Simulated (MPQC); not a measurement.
# B2H2O (SMILES B1BO1) at 5 levels

We compute a comparison of 5 runs (HF/STO-3G, HF/3-21G, HF/def2-SVP, PBE0/def2-SVP, MP2/def2-SVP) of B2H2O. 

Program for the calculation: MPQC 2.3.1.

1 further run of the same task is left out (set aside as unsound or not needed).

### Step 1. The system as given

B2H2O has 5 atoms, charge 0, and is taken as a singlet. SMILES: `B1BO1`. The coordinates come from a GFN2-xTB relaxation.

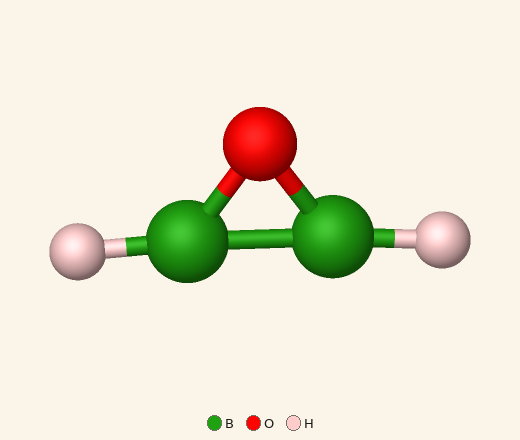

The structure, seen from a chosen angle (boron green, oxygen red, hydrogen pink).

### Step 2. Energy and forces at HF/STO-3G (run 1)

File input.in:

```
% B2H2O
molecule<Molecule>: (
   symmetry = c1
   unit = angstrom
   { atoms geometry } = {
      B  [ -0.692620    -0.142080    -0.355400 ]
      B  [ 0.610460     0.475000     0.167750 ]
      O  [ 0.198480    -0.804800     0.453860 ]
      H  [ -1.691510    -0.536390    -0.788140 ]
      H  [ 1.575180     1.008270     0.521930 ]
   }
)
basis<GaussianBasisSet>: (
   name = "STO-3G"
   molecule = $:molecule
   basisdir = "."
   puream = yes
)
mpqc: (
   checkpoint = no
   savestate = no
   restart = no
   do_energy = yes
   do_gradient = yes
   optimize = no
   mole<CLHF>: (
      molecule = $:molecule
      basis = $:basis
      total_charge = 0
      memory = 1000000000
      print_evals = yes
      print_npa = yes
      maxiter = 120
      value_accuracy = 1e-08
      guess_wavefunction<CLHF>: (
         molecule = $:molecule
         total_charge = 0
         memory = 1000000000
         value_accuracy = 1e-3
         basis<GaussianBasisSet>: (
            name = "STO-2G"
            molecule = $:molecule
         )
      )
   )
)
```

The basis set STO-3G is read from a file made from the Basis Set Exchange's data (not shown).

Command:

```bash
mpqc input.in > input.out
```

Standard output:

```text
MPQC: Massively Parallel Quantum Chemistry
[...]
      CLSCF::init: total charge = 0
[...]
      nbasis = 17
[...]
      iter     1 energy = -119.6807685632 delta = 4.06381e-01
[...]
  LUMO is    11   A =   0.248295
  total scf energy = -123.7581898494
[...]
Value of the MolecularEnergy: -123.7581898494
  Gradient of the MolecularEnergy:
      1   -0.0082313843
      2    0.0094865558
      3   -0.0090013009
      4    0.0023792827
      5    0.0149892671
      6   -0.0046746884
      7    0.0031041139
      8   -0.0133230217
      9    0.0074013962
     10   -0.0026035980
     11   -0.0074161074
     12    0.0015780098
[...]
      symmetry = c1
[...]
```

Run time: 0.24 s. Hardware: 1 thread of Intel Xeon 6975P-C (Granite Rapids), shared host.

### Step 3. Energy and forces at HF/3-21G (run 2)

File input.in:

```
% B2H2O
molecule<Molecule>: (
    symmetry = c1
    unit = angstrom
    { atoms geometry } = {
        B  [ -0.692620 -0.142080 -0.355400 ]
        B  [ 0.610460 0.475000 0.167750 ]
        O  [ 0.198480 -0.804800 0.453860 ]
        H  [ -1.691510 -0.536390 -0.788140 ]
        H  [ 1.575180 1.008270 0.521930 ]
    }
)
basis<GaussianBasisSet>: (
    name = "3-21G"
    molecule = $:molecule
    basisdir = "."
    puream = yes
)
mpqc: (
    checkpoint = no
    savestate = no
    restart = no
    do_energy = yes
    do_gradient = yes
    optimize = no
    mole<CLHF>: (
        molecule = $:molecule
        basis = $:basis
        total_charge = 0
        memory = 1000000000
        print_evals = yes
        print_npa = yes
        maxiter = 120
        value_accuracy = 1e-08
        guess_wavefunction<CLHF>: (
            molecule = $:molecule
            total_charge = 0
            memory = 1000000000
            value_accuracy = 1e-3
            basis<GaussianBasisSet>: (
                name = "STO-2G"
                molecule = $:molecule
            )
        )
    )
)
```

The basis set 3-21G is read from a file made from the Basis Set Exchange's data (not shown).

Command:

```bash
mpqc input.in > input.out
```

Standard output:

```text
MPQC: Massively Parallel Quantum Chemistry
[...]
      CLSCF::init: total charge = 0
[...]
      nbasis = 17
[...]
      iter     1 energy = -119.6807685632 delta = 4.06381e-01
[...]
  LUMO is    11   A =   0.098099
  total scf energy = -124.6829260127
[...]
Value of the MolecularEnergy: -124.6829260127
  Gradient of the MolecularEnergy:
      1    0.0414443923
      2    0.0036299916
      3    0.0231949461
      4   -0.0343268698
      5   -0.0318562114
      6   -0.0071747108
      7   -0.0089085248
      8    0.0354600477
      9   -0.0200943948
     10    0.0063043782
     11   -0.0010289345
     12    0.0042365003
[...]
      symmetry = c1
[...]
```

It took 0.36 s on 1 thread of Intel Xeon 6975P-C (Granite Rapids), shared host.

### Step 4. Energy and forces at HF/def2-SVP (run 3)

File input.in:

```
molecule<Molecule>: (
  symmetry = c1
  unit = angstrom
  { atoms geometry } = {
    B  [ -0.692620      -0.142080      -0.355400 ]
    B  [ 0.610460       0.475000       0.167750 ]
    O  [ 0.198480      -0.804800       0.453860 ]
    H  [ -1.691510      -0.536390      -0.788140 ]
    H  [ 1.575180       1.008270       0.521930 ]
  }
)
basis<GaussianBasisSet>: (
  name = "def2-SVP"
  molecule = $:molecule
  basisdir = "."
  puream = yes
)
mpqc: (
  checkpoint = no
  savestate = no
  restart = no
  do_energy = yes
  do_gradient = yes
  optimize = no
  mole<CLHF>: (
    molecule = $:molecule
    basis = $:basis
    total_charge = 0
    memory = 1000000000
    print_evals = yes
    print_npa = yes
    maxiter = 120
    value_accuracy = 1e-08
    guess_wavefunction<ExtendedHuckelWfn>: (
      molecule = $:molecule
      total_charge = 0
      multiplicity = 1
      basis<GaussianBasisSet>: (
        name = "STO-3G"
        molecule = $:molecule
      )
    )
  )
)
```

The basis set def2-SVP is read from a file made from the Basis Set Exchange's data (not shown).

Command:

```bash
mpqc input.in > input.out
```

Standard output:

```text
MPQC: Massively Parallel Quantum Chemistry
[...]
  CLSCF::init: total charge = 0
[...]
  nbasis = 52
[...]
  iter     1 energy = -110.6930851810 delta = 1.12905e-01
[...]
  LUMO is    11   A =   0.088966
  total scf energy = -125.2975962593
[...]
Value of the MolecularEnergy: -125.2975962593
  Gradient of the MolecularEnergy:
      1    0.0051757023
      2    0.0176324956
      3   -0.0043330010
      4   -0.0118455514
      5    0.0098698047
      6   -0.0110996758
      7    0.0049415136
      8   -0.0205178777
      9    0.0114971293
     10    0.0144401258
     11    0.0029509308
     12    0.0074404515
[...]
      symmetry = c1
[...]
```

It took 2.3 s on 1 thread of Intel Xeon 6975P-C (Granite Rapids), shared host; peak memory 0.15 GiB.

Run 4 isn't shown in full; the table further down has it.

### Step 5. Energy and forces at MP2/def2-SVP (run 5)

File mol.in:

```
molecule<Molecule>: (
  symmetry = c1
  unit = angstrom
  { atoms geometry } = {
    B  [ -0.692620    -0.142080    -0.355400 ]
    B  [ 0.610460     0.475000     0.167750 ]
    O  [ 0.198480    -0.804800     0.453860 ]
    H  [ -1.691510    -0.536390    -0.788140 ]
    H  [ 1.575180     1.008270     0.521930 ]
  }
)
basis<GaussianBasisSet>: (
  name = "def2-SVP"
  molecule = $:molecule
  basisdir = "."
  puream = yes
)
mpqc: (
  checkpoint = no
  savestate = no
  restart = no
  do_energy = yes
  do_gradient = yes
  optimize = no
  mole<MBPT2>: (
    molecule = $:molecule
    basis = $:basis
    memory = 1000000000
    method = mp
    nfzc = 3
    reference<CLHF>: (
      molecule = $:molecule
      basis = $:basis
      total_charge = 0
      memory = 1000000000
      print_evals = yes
      maxiter = 120
      value_accuracy = 1e-08
      guess_wavefunction<CLHF>: (
        molecule = $:molecule
        total_charge = 0
        memory = 1000000000
        value_accuracy = 1e-3
        basis<GaussianBasisSet>: (
          name = "STO-3G"
          molecule = $:molecule
        )
      )
    )
  )
)
```

The basis set def2-SVP is read from a file made from the Basis Set Exchange's data (not shown).

Command:

```bash
mpqc mol.in > mol.out
```

Standard output:

```text
MPQC: Massively Parallel Quantum Chemistry
[...]
      CLSCF::init: total charge = 0
[...]
      nbasis = 17
[...]
      iter     1 energy = -123.3466899172 delta = 4.07049e-01
[...]
  LUMO is    11   A =   0.088966
  total scf energy = -125.2975962593
[...]
  MP2 correlation energy [au]:         -0.339739910172
  MP2 energy [au]:                   -125.637336169450
[...]
Value of the MolecularEnergy: -125.6373361695
  Gradient of the MolecularEnergy:
      1    0.0153448651
      2    0.0005184619
      3    0.0089131725
      4   -0.0123024945
      5   -0.0123171835
      6   -0.0021751142
      7   -0.0042141242
      8    0.0165317289
      9   -0.0094048178
     10    0.0164983620
     11    0.0051681994
     12    0.0077341469
[...]
        symmetry = c1
[...]
```

It took 4.5 s on 1 thread of Intel Xeon 6975P-C (Granite Rapids), shared host; peak memory 0.2 GiB.

### Step 6. Overview of the runs

```tsv
run	level	starting guess	integration grid	energy (Eh)	HOMO energy (eV)	LUMO energy (eV)	HOMO–LUMO gap (eV)	wall time
1	HF/STO-3G	STO-2G	–	-123.758190	-8.85	6.76	15.60	0.24 s
2	HF/3-21G	STO-2G	–	-124.682926	-10.91	2.67	13.58	0.36 s
3	HF/def2-SVP	huckel STO-3G	–	-125.297596	-10.84	2.42	13.26	2.3 s
4	PBE0/def2-SVP	STO-3G	xfine	-125.869568	-7.61	-1.45	6.17	14 s
5	MP2/def2-SVP	STO-3G	–	-125.637336	-10.84	2.42	13.26	4.5 s
```

### Step 7. Summary of results

| quantity | value |
| --- | --- |
| run 5: total energy | -125.63734 Eh |
| run 5: HOMO energy (Hartree–Fock orbitals) | -10.84 eV |
| run 5: LUMO energy (Hartree–Fock orbitals) | 2.42 eV |
| run 5: HOMO–LUMO gap (Hartree–Fock orbitals) | 13.26 eV |
| run 5: correlation energy (3 core orbitals frozen) | -339.7 mEh |
| run 5: largest force on an atom | 1.002 eV/Å |

What this shows: Over runs 1, 2, 3, 4 the HOMO–LUMO gap runs from 6.17 eV (PBE0/def2-SVP) to 15.60 eV (HF/STO-3G). The two ends differ in method and basis. In run 1 the basis is minimal, so the values are rough. All runs together took 21 s, the longest 14 s.
